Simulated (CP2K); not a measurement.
# PM6 run of CH8BNSi (SMILES BN(C)[SiH3])

What is the energy change on altering one bond length of CH8BNSi at PM6? 

The calculation is run with CP2K 2026.2.

5 further runs of the same task are left out: 2 that didn't finish, 3 set aside as unsound or not needed.

### Step 1. The molecule

CH8BNSi: 12 atoms, total charge 0, spin state singlet. As SMILES, `BN(C)[SiH3]`. The coordinates come from a PBE0-D4/def2-TZVP relaxation.

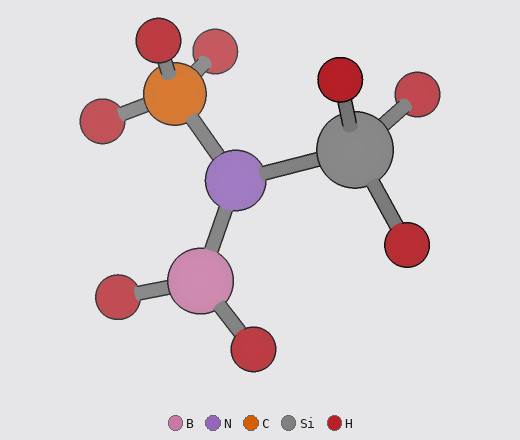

Viewed from a chosen angle; boron pink, nitrogen purple, carbon orange, silicon grey, hydrogen red.

### Step 2. A single-point energy at PM6

The input, gas.inp:

```
&GLOBAL
    PROJECT_NAME gas
    RUN_TYPE ENERGY
    PRINT_LEVEL MEDIUM
&END GLOBAL
&FORCE_EVAL
    METHOD QS
    &DFT
        &QS
            METHOD PM6
            EPS_DEFAULT 1.0E-10
            &SE
                &COULOMB
                    CUTOFF [angstrom] 50
                    RC_RANGE [angstrom] 0
                &END COULOMB
                &EXCHANGE
                    CUTOFF [angstrom] 50
                    RC_RANGE [angstrom] 0
                &END EXCHANGE
            &END SE
        &END QS
        ! cluster boundary conditions
        &POISSON
            PERIODIC NONE
            POISSON_SOLVER ANALYTIC
        &END POISSON
        ! SCF settings
        &SCF
            SCF_GUESS ATOMIC
            EPS_SCF 1.0E-07
            MAX_SCF 100
            ADDED_MOS 4
            &DIAGONALIZATION
                ALGORITHM STANDARD
            &END DIAGONALIZATION
            &MIXING
                METHOD DIRECT_P_MIXING
                ALPHA 0.4
            &END MIXING
        &END SCF
        &PRINT
            &MOMENTS
                PERIODIC F
                REFERENCE COM
                MAX_MOMENT 1
            &END MOMENTS
            &MO ON
                ENERGIES T
                OCCUPATION_NUMBERS T
                NDIGITS 6
                &EACH
                    QS_SCF 0
                &END EACH
                ADD_LAST NUMERIC
            &END MO
            &HIRSHFELD OFF
            &END HIRSHFELD
        &END PRINT
    &END DFT
    &SUBSYS
        ! vacuum box
        &CELL
            ABC 16.1 15.4 16.5
            PERIODIC NONE
        &END CELL
        &COORD
            B      0.889800     0.833600     1.104200
            N      0.070800     0.136300     0.215000
            C     -1.362600    -0.009500     0.440600
            Si     0.692900    -0.617800    -1.237300
            H      2.061000     0.924100     0.872700
            H      0.404800     1.328800     2.083400
            H     -1.643400     0.494400     1.365400
            H     -1.938000     0.428000    -0.381600
            H     -1.644100    -1.064500     0.520900
            H      0.397600    -2.076100    -1.200500
            H      2.150200    -0.383200    -1.324900
            H     -0.002200    -0.049200    -2.424100
        &END COORD
        &TOPOLOGY
            &CENTER_COORDINATES
            &END CENTER_COORDINATES
        &END TOPOLOGY
    &END SUBSYS
&END FORCE_EVAL
```

Started as:

```sh
$ OMP_NUM_THREADS=1 cp2k.psmp -i gas.inp > gas.out 2>&1
```

Output:

```text
CP2K| version string:                                       CP2K version 2026.2
[...]
 GLOBAL| Method name                                                        CP2K
[...]
 GLOBAL| Run type                                                         ENERGY
[...]
                             - Atoms:                                         12
[...]
                             - Spherical basis functions:                     29
[...]
 Number of electrons:                                                         24
[...]
     1 P_Mix/Diag. 0.40E+00    0.0     0.81101993       -13.1932514570 -1.32E+01
[...]
    21 DIIS/Diag.  0.58E-07    0.0     0.00000007       -19.8420452444 -2.13E-14
  *** SCF run converged in    21 steps ***
  Core-core repulsion energy [eV]:                           1416.16911729355843
  Core Hamiltonian energy [eV]:                              -821.56383039785828
  Two-electron integral energy [eV]:                        -2269.06959307922943
  Electronic energy [eV]:                                   -1956.09862693747300
  Total energy [eV]:                                         -539.92950964391468
  Atomic reference energy [eV]:                               539.06386898289861
  Heat of formation [kcal/mol]:                               -19.96214945019411
[...]
 SE_DIPOLE| Moment [Debye]          1.61965735       0.60644196       0.47673672
 SE_DIPOLE| Derivative [a.u.]       0.00000000       0.00000000       0.00000000
 ENERGY| Total FORCE_EVAL ( QS ) energy [hartree]            -19.842045244377541
[...]
```

It took 0.24 s on 1 thread of Arm Neoverse V2, shared host.

### Step 3. The distorted shape, same level

The input, calc.inp:

```
&FORCE_EVAL
   METHOD QUICKSTEP
   &DFT
      CHARGE 0
      MULTIPLICITY 1
      &QS
         METHOD PM6
         EPS_DEFAULT 1.0E-10
         &SE
            &COULOMB
               CUTOFF [angstrom] 50
               RC_RANGE [angstrom] 0
            &END COULOMB
            &EXCHANGE
               CUTOFF [angstrom] 50
               RC_RANGE [angstrom] 0
            &END EXCHANGE
         &END SE
      &END QS
      &POISSON
         PERIODIC NONE
         POISSON_SOLVER ANALYTIC
      &END POISSON
      &SCF
         SCF_GUESS ATOMIC
         EPS_SCF 1.0E-07
         MAX_SCF 100
         ADDED_MOS 4
         &DIAGONALIZATION
            ALGORITHM STANDARD
         &END DIAGONALIZATION
         &MIXING
            METHOD DIRECT_P_MIXING
            ALPHA 0.4
         &END MIXING
      &END SCF
      &PRINT
         &MOMENTS
            PERIODIC F
            REFERENCE COM
            MAX_MOMENT 1
         &END MOMENTS
         &MO ON
            ENERGIES T
            OCCUPATION_NUMBERS T
            NDIGITS 6
            &EACH
               QS_SCF 0
            &END EACH
            ADD_LAST NUMERIC
         &END MO
         &HIRSHFELD OFF
         &END HIRSHFELD
      &END PRINT
   &END DFT
   &SUBSYS
      &CELL
         ABC [angstrom] 16.4 15.4 16.5
         PERIODIC NONE
      &END CELL
      &COORD
         B      1.177477     0.614867     1.515267
         N      0.358477    -0.082433     0.626067
         C     -1.074923    -0.228233     0.851667
         Si     0.980577    -0.836533    -0.826233
         H      2.348677     0.705367     1.283767
         H      0.692477     1.110067     2.494467
         H     -1.355723     0.275667     1.776467
         H     -1.938000     0.428000    -0.381600
         H     -1.356423    -1.283233     0.931967
         H      0.685277    -2.294833    -0.789433
         H      2.437877    -0.601933    -0.913833
         H      0.285477    -0.267933    -2.013033
      &END COORD
      &TOPOLOGY
         &CENTER_COORDINATES
         &END CENTER_COORDINATES
      &END TOPOLOGY
   &END SUBSYS
&END FORCE_EVAL

&GLOBAL
   PROJECT_NAME calc
   RUN_TYPE ENERGY
   PRINT_LEVEL MEDIUM
&END GLOBAL
```

Started as:

```sh
$ OMP_NUM_THREADS=1 cp2k.psmp calc.inp > calc.out
```

Output:

```text
CP2K| version string:                                       CP2K version 2026.2
[...]
 GLOBAL| Method name                                                        CP2K
[...]
 GLOBAL| Run type                                                         ENERGY
[...]
                             - Atoms:                                         12
[...]
                             - Spherical basis functions:                     29
[...]
 Number of electrons:                                                         24
[...]
     1 P_Mix/Diag. 0.40E+00    0.0     0.78807895       -13.3539906792 -1.34E+01
[...]
    18 DIIS/Diag.  0.93E-07    0.0     0.00000009       -19.7629860655 -1.31E-13
  *** SCF run converged in    18 steps ***
  Core-core repulsion energy [eV]:                           1393.13333985278018
  Core Hamiltonian energy [eV]:                              -816.55270823342471
  Two-electron integral energy [eV]:                        -2228.71766319790413
  Electronic energy [eV]:                                   -1930.91153983237677
  Total energy [eV]:                                         -537.77819997959659
  Atomic reference energy [eV]:                               539.06386898289861
  Heat of formation [kcal/mol]:                                29.64823389566073
[...]
 SE_DIPOLE| Moment [Debye]          1.89866340       0.40797091       0.82794729
 SE_DIPOLE| Derivative [a.u.]       0.00000000       0.00000000       0.00000000
 ENERGY| Total FORCE_EVAL ( QS ) energy [hartree]            -19.762986065481730
[...]
```

Run time: 0.22 s. Hardware: 1 thread of Arm Neoverse V2, shared host.

### Step 4. Results

At PM6:

| quantity | value |
| --- | --- |
| first shape: total energy | -19.84205 Eh |
| first shape: dipole moment | 1.79 D |
| first shape: HOMO energy | -10.33 eV |
| first shape: LUMO energy | 0.00 eV |
| first shape: HOMO–LUMO gap | 10.33 eV |
| first shape: heat of formation | -20.0 kcal/mol |
| distorted shape: total energy | -19.76299 Eh |
| distorted shape: dipole moment | 2.11 D |
| distorted shape: HOMO energy | -9.86 eV |
| distorted shape: LUMO energy | 0.05 eV |
| distorted shape: HOMO–LUMO gap | 9.91 eV |
| distorted shape: heat of formation | 29.6 kcal/mol |
| energy change with the C3–H8 bond stretched from 1.095 to 1.642 Å | 2.151 eV |

What this shows: With the C3–H8 bond stretched from 1.095 to 1.642 Å the energy rises by 2.15 eV (50 kcal/mol). The first shape isn't relaxed at this level, so the change isn't measured from a minimum.
